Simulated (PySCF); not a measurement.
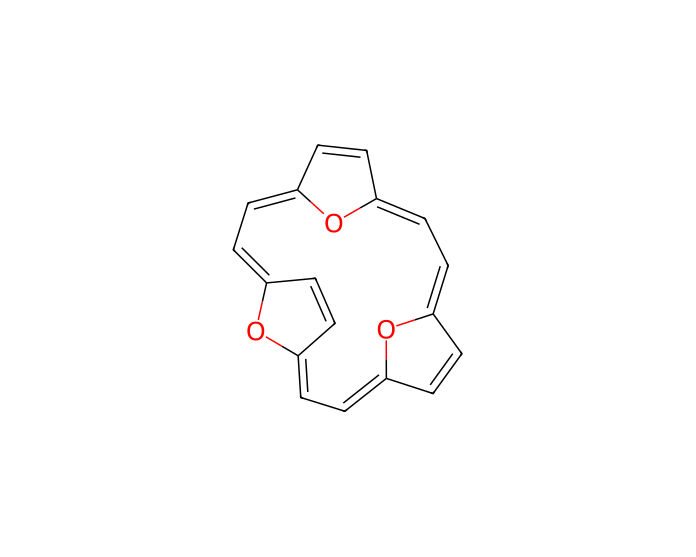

Figure made from data computed with PySCF.

2D structure.

> Give its SMILES.

c1cc2ccc3ccc(ccc4ccc(ccc1o2)o4)o3

> Give the formula, hydrogens included.

C18H12O3.

Time and hardware: the PySCF run behind this (33 atoms in its input) took 73 s on one thread of Intel Xeon 6975P-C, with a peak memory of 0.6 GiB. The host was shared with other jobs.
